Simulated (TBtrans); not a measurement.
# Eigenchannels: Ga chain with two Cl atoms in line

The transmission of a Ga chain with two Cl atoms in line is taken apart here into eigenchannels, independent ways through the junction (PBE in SIESTA and TBtrans, DZP basis). They are numbered by size at each energy, so that one number can stand for different waves at different energies. Both spins are treated alike.

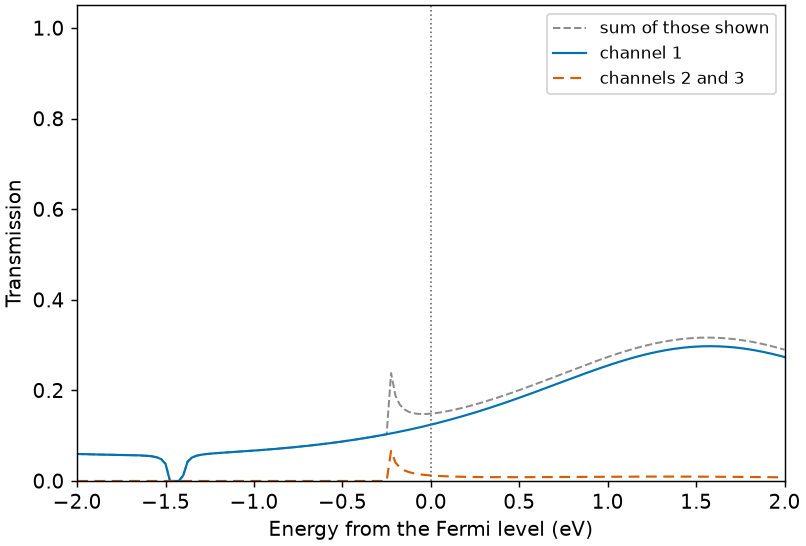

At the Fermi level channel 1, channel 2 and channel 3 pass 0.12, 0.01 and 0.01 of an electron wave for each spin; at low temperature one of them carries about 85 % of the current. The leads are straight, evenly spaced chains, which a free chain of such atoms needn't be.

Values given without a source come from calculations.

Measured cost: 2.2 s on 2 MPI ranks of Arm Neoverse V2, shared host (TBtrans, transmission, PBE, Ga5Cl, 12 atoms, k-mesh 1×1×2, basis DZP, transverse mesh 1×1). The earlier runs whose files it reads are not counted.
